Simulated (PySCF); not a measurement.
C₂H₇B: geometry relaxation

System: C₂H₇B, SMILES BCC.
Method: PBE0-D3(BJ)/def2-SVP geometry optimisation, gas phase (PySCF 2.14.0).

It belongs to a series of runs on one base structure; here: H on B replaced by C2H5.

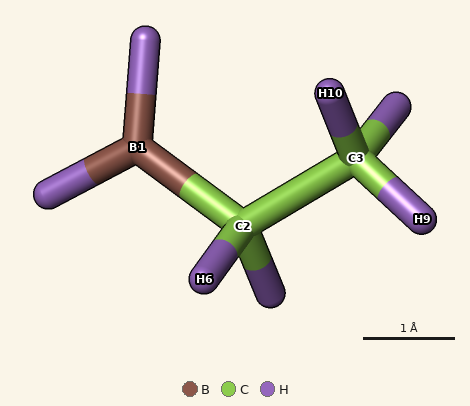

*The input geometry (stick view, seen at a tilt; atoms are numbered from 1 in the order of the input).*

## Results in brief

- outcome: converged
- total energy: −105.034169 hartree
- dipole moment: 0.73 D
- point group: C1
- hardware: 1 CPU thread, shared host
- wall time: 10 s
- peak memory: 0.33 GiB

## Input
```
{"job": {"xc": "PBE0", "basis": "def2-SVP", "d3": "d3bj", "grid": 1, "shake": 0.01, "kind": "geom"}, "charge": 0, "multiplicity": 1}
B      1.465340     0.253990     0.409680
C      0.126260    -0.422030    -0.095510
C     -1.211310     0.128890     0.433570
H      2.509850    -0.120090     0.022960
H      1.409090     1.179670     1.132240
H      0.108430    -0.374630    -1.190880
H      0.199940    -1.489370     0.136310
H     -1.209740     0.059050     1.521350
H     -2.040340    -0.412900     0.054000
H     -1.307070     1.176490     0.183990
```

The first line tells a small driver script what to run in PySCF; the rest is the geometry in Å.

Command:
```bash
OMP_NUM_THREADS=1 python <driver script> task.json out
```

## What the program printed
```
step   0  E = -105.02991126  max force = 0.037456
step   1  E = -105.03312232  max force = 0.009337
step   2  E = -105.03388707  max force = 0.001416
step   3  E = -105.03396176  max force = 0.000796
step   4  E = -105.03402500  max force = 0.000999
step   5  E = -105.03407356  max force = 0.001125
step   6  E = -105.03414410  max force = 0.001171
step   7  E = -105.03416329  max force = 0.000749
step   8  E = -105.03416935  max force = 0.000312
optimisation converged
```

## Trajectory as extended XYZ (Å, eV, eV/Å), 9 frames, from step=0 to step=8
```
10
Properties=species:S:1:pos:R:3:forces:R:3 step=0 energy=-2858.00946
B     1.4653    0.2540    0.4097   -1.4212  -0.4107  -0.6354
C     0.1263   -0.4220   -0.0955   -0.1412   0.6994   0.5216
C    -1.2113    0.1289    0.4336    1.9261   0.0351   0.4803
H     2.5099   -0.1201    0.0230    0.7950  -0.3673  -0.2425
H     1.4091    1.1797    1.1322    0.0788   0.6937   0.6594
H     0.1084   -0.3746   -1.1909    0.2631  -0.1374  -0.4114
H     0.1999   -1.4894    0.1363    0.1154  -0.4899  -0.0589
H    -1.2097    0.0590    1.5213   -0.2149   0.0044   0.3998
H    -2.0403   -0.4129    0.0540   -1.1950  -0.6704  -0.5204
H    -1.3071    1.1765    0.1840   -0.2061   0.6430  -0.1925
10
Properties=species:S:1:pos:R:3:forces:R:3 step=1 energy=-2858.09684
B     1.3493    0.5307    0.0882    0.4026  -0.2796   0.4801
C     0.1431   -0.4363   -0.0442   -0.1566  -0.1813  -0.1058
C    -1.1539   -0.0471    0.6480   -0.3502   0.0073  -0.1569
H     2.4219    0.2233   -0.3953   -0.1147   0.1074  -0.1038
H     1.2920    1.5456    0.7543   -0.0540   0.0575  -0.1918
H    -0.0058   -0.5325   -1.1418   -0.0264  -0.0060  -0.0135
H     0.4574   -1.4677    0.2348    0.0752   0.2237  -0.0702
H    -1.0789   -0.1442    1.7426    0.0211  -0.0058  -0.0239
H    -2.0222   -0.6542    0.3137    0.2684   0.1173   0.1384
H    -1.3957    1.0074    0.4352   -0.0656  -0.0404   0.0475
10
Properties=species:S:1:pos:R:3:forces:R:3 step=2 energy=-2858.11765
B     1.3712    0.5070    0.1200   -0.0031   0.0482  -0.0374
C     0.1413   -0.4339   -0.0400   -0.0728   0.0328  -0.0328
C    -1.1648   -0.0441    0.6452   -0.0081  -0.0165  -0.0299
H     2.4263    0.2263   -0.4077   -0.0165  -0.0483   0.0300
H     1.3033    1.5536    0.7299    0.0042  -0.0072   0.0135
H     0.0013   -0.5239   -1.1398    0.0260   0.0350   0.0222
H     0.4592   -1.4596    0.2315   -0.0025  -0.0202   0.0035
H    -1.0883   -0.1491    1.7383    0.0054   0.0066   0.0130
H    -2.0180   -0.6588    0.3138    0.0556  -0.0160   0.0343
H    -1.4241    1.0075    0.4442    0.0118  -0.0143  -0.0164
10
Properties=species:S:1:pos:R:3:forces:R:3 step=3 energy=-2858.11968
B     1.3700    0.5118    0.1220    0.0034  -0.0239  -0.0347
C     0.1391   -0.4263   -0.0429   -0.0404   0.0409   0.0137
C    -1.1664   -0.0452    0.6441    0.0045  -0.0054   0.0000
H     2.4194    0.2058   -0.4012    0.0222   0.0032   0.0238
H     1.3136    1.5592    0.7314   -0.0013  -0.0087   0.0003
H     0.0034   -0.5135   -1.1427    0.0097   0.0287   0.0016
H     0.4597   -1.4514    0.2282    0.0044  -0.0195  -0.0087
H    -1.0846   -0.1456    1.7376    0.0058   0.0150   0.0036
H    -2.0109   -0.6724    0.3198   -0.0039  -0.0248   0.0169
H    -1.4360    1.0026    0.4390   -0.0044  -0.0055  -0.0163
10
Properties=species:S:1:pos:R:3:forces:R:3 step=4 energy=-2858.12140
B     1.3716    0.5112    0.1199   -0.0078  -0.0304   0.0514
C     0.1343   -0.4177   -0.0492    0.0462  -0.0108   0.0189
C    -1.1690   -0.0457    0.6435    0.0299   0.0145   0.0275
H     2.4266    0.1924   -0.3833    0.0090   0.0070  -0.0112
H     1.3195    1.5561    0.7330   -0.0020   0.0186  -0.0112
H     0.0014   -0.4985   -1.1490   -0.0171   0.0107  -0.0217
H     0.4572   -1.4437    0.2187   -0.0040  -0.0119  -0.0292
H    -1.0755   -0.1329    1.7375    0.0064   0.0240  -0.0062
H    -2.0045   -0.6917    0.3362   -0.0396  -0.0235  -0.0039
H    -1.4542    0.9954    0.4281   -0.0211   0.0019  -0.0144
10
Properties=species:S:1:pos:R:3:forces:R:3 step=5 energy=-2858.12272
B     1.3732    0.5092    0.1249   -0.0113  -0.0150   0.0378
C     0.1325   -0.4131   -0.0535    0.0579  -0.0350   0.0223
C    -1.1701   -0.0464    0.6429    0.0240   0.0047   0.0279
H     2.4295    0.1830   -0.3714    0.0077   0.0125  -0.0101
H     1.3234    1.5550    0.7369   -0.0011   0.0114  -0.0088
H    -0.0005   -0.4846   -1.1543   -0.0141   0.0099  -0.0141
H     0.4558   -1.4417    0.2057   -0.0196  -0.0026  -0.0301
H    -1.0670   -0.1172    1.7372    0.0031   0.0223  -0.0047
H    -2.0001   -0.7074    0.3516   -0.0287  -0.0087  -0.0057
H    -1.4694    0.9882    0.4154   -0.0180   0.0004  -0.0144
10
Properties=species:S:1:pos:R:3:forces:R:3 step=6 energy=-2858.12464
B     1.3758    0.5031    0.1365   -0.0061   0.0195   0.0024
C     0.1309   -0.4095   -0.0612    0.0515  -0.0602   0.0188
C    -1.1694   -0.0481    0.6424   -0.0070  -0.0036   0.0134
H     2.4368    0.1754   -0.3495   -0.0034   0.0062  -0.0049
H     1.3244    1.5492    0.7488   -0.0027  -0.0028  -0.0012
H    -0.0052   -0.4578   -1.1634    0.0008   0.0126  -0.0006
H     0.4489   -1.4454    0.1754   -0.0297   0.0082  -0.0173
H    -1.0501   -0.0806    1.7368   -0.0010   0.0094  -0.0021
H    -1.9913   -0.7341    0.3833    0.0044   0.0131  -0.0017
H    -1.4934    0.9726    0.3861   -0.0067  -0.0023  -0.0068
10
Properties=species:S:1:pos:R:3:forces:R:3 step=7 energy=-2858.12516
B     1.3761    0.5009    0.1413    0.0015   0.0176  -0.0101
C     0.1321   -0.4116   -0.0625    0.0195  -0.0385   0.0194
C    -1.1678   -0.0489    0.6426   -0.0123  -0.0022  -0.0020
H     2.4389    0.1783   -0.3443   -0.0044   0.0012  -0.0010
H     1.3209    1.5458    0.7553   -0.0038  -0.0045   0.0003
H    -0.0054   -0.4482   -1.1651    0.0064   0.0122   0.0001
H     0.4442   -1.4511    0.1633   -0.0183   0.0064  -0.0062
H    -1.0451   -0.0665    1.7368   -0.0001   0.0007   0.0004
H    -1.9883   -0.7407    0.3938    0.0107   0.0093   0.0009
H    -1.4981    0.9668    0.3744    0.0009  -0.0021  -0.0017
10
Properties=species:S:1:pos:R:3:forces:R:3 step=8 energy=-2858.12533
B     1.3758    0.5003    0.1434    0.0039   0.0061  -0.0096
C     0.1335   -0.4143   -0.0615   -0.0024  -0.0109   0.0161
C    -1.1667   -0.0495    0.6426   -0.0070   0.0014  -0.0073
H     2.4392    0.1826   -0.3439   -0.0019  -0.0018   0.0014
H     1.3168    1.5444    0.7582   -0.0027  -0.0008  -0.0006
H    -0.0034   -0.4438   -1.1645    0.0059   0.0080  -0.0027
H     0.4407   -1.4559    0.1589   -0.0039   0.0009  -0.0012
H    -1.0445   -0.0624    1.7369    0.0002  -0.0030   0.0010
H    -1.9872   -0.7415    0.3957    0.0051   0.0008   0.0013
H    -1.4970    0.9650    0.3699    0.0028  -0.0007   0.0016
```

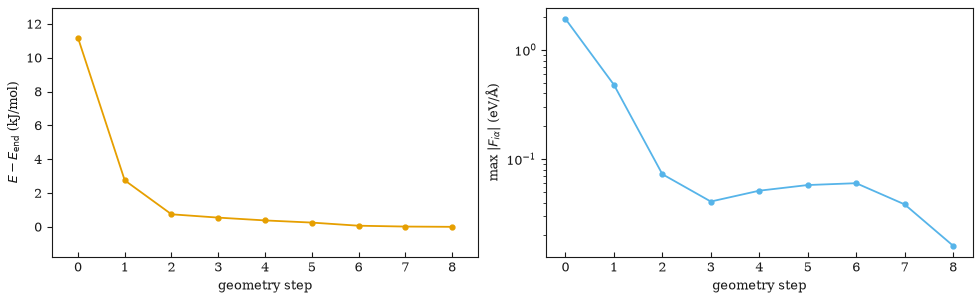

*Progress of the relaxation, step by step (steps are counted from 0).*

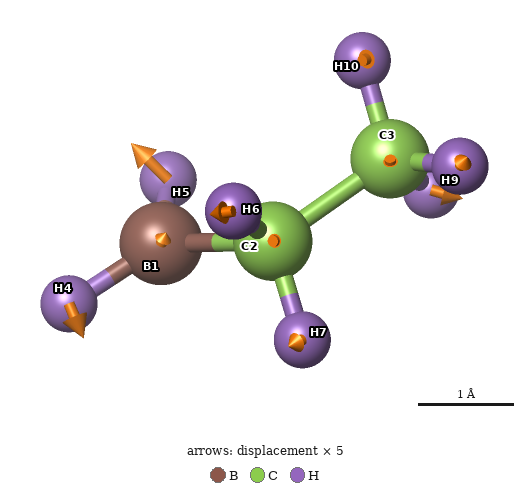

*The starting structure with the displacements as orange arrows, magnified 5 times (ball-and-stick view, seen at a tilt). The two geometries are laid on each other by the best rigid fit.*

The atom that moves furthest after the best rigid fit is H5 (0.11 Å). By element the largest moves are H 0.11 Å, B 0.03 Å, C 0.02 Å. Among the contacts that change: C3–H9 1.061 → 1.101 Å, B1–H5 1.176 → 1.213 Å, B1–H4 1.175 → 1.212 Å, B1–C2 1.583 → 1.556 Å. Among the angles that change: B1–C2–H6 108.3° → 104.1°, H6–C2–H7 104.8° → 101.9°, C3–C2–H6 108.3° → 111.1°. After 8 geometry steps the energy has fallen by 11.2 kJ/mol. Largest force component: 1.9 eV/Å at the start, 0.016 eV/Å at the end. (Atoms are counted from 1 in the order of the input.)

Hardware: one thread of Arm Neoverse V2. The machine was shared with other jobs.
